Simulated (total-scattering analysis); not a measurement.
# Pair distribution function of disordered B₂O₃

70 atoms of disordered B₂O₃ at 1500 K were simulated by ab initio molecular dynamics, DFT, PBE, plane waves, PAW, Langevin thermostat, no spin, fixed volume, run in the unnamed code. The density is 1.55 g/cm³, the mean pressure −2.1 GPa. All curves are averages over 0.9 ps. That is long enough for bond lengths and angles, too short for slow changes of the network. It starts from the last frame of a classical run.

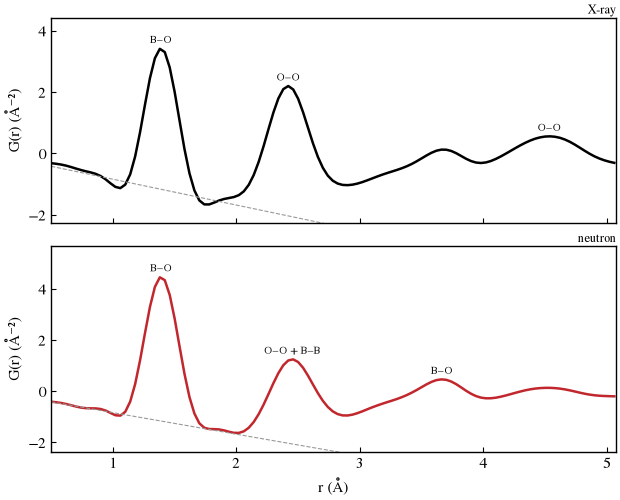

In the X-ray curve the peak at 1.39 Å comes mainly from B–O pairs, that at 2.42 Å from O–O pairs and that at 4.53 Å from O–O pairs. In the neutron curve the peak at 1.39 Å comes mainly from B–O pairs, that at 2.45 Å from O–O and B–B pairs together and that at 3.66 Å from B–O pairs. X-rays bring out O–O (50 % of their weight at Q = 0, 32 % for neutrons), neutrons B–B (19 % against 9 %). For neutrons the sample is taken to hold ¹¹B alone, not the natural mixture. The dashed line is −4πρ₀r, with 0.0670 atoms per Å³; G(r) runs along it at small r, where there are no pairs. The curves include the broadening of a measurement up to Q = 20 Å⁻¹ with a Lorch window.

The run (unnamed code, dynamics stopped short of 1262 steps, PBE, B2O3, 70 atoms, k-mesh 1×1×1, cutoff 420 eV) took 1.9 h on 4 threads of Arm Neoverse V1, shared host.
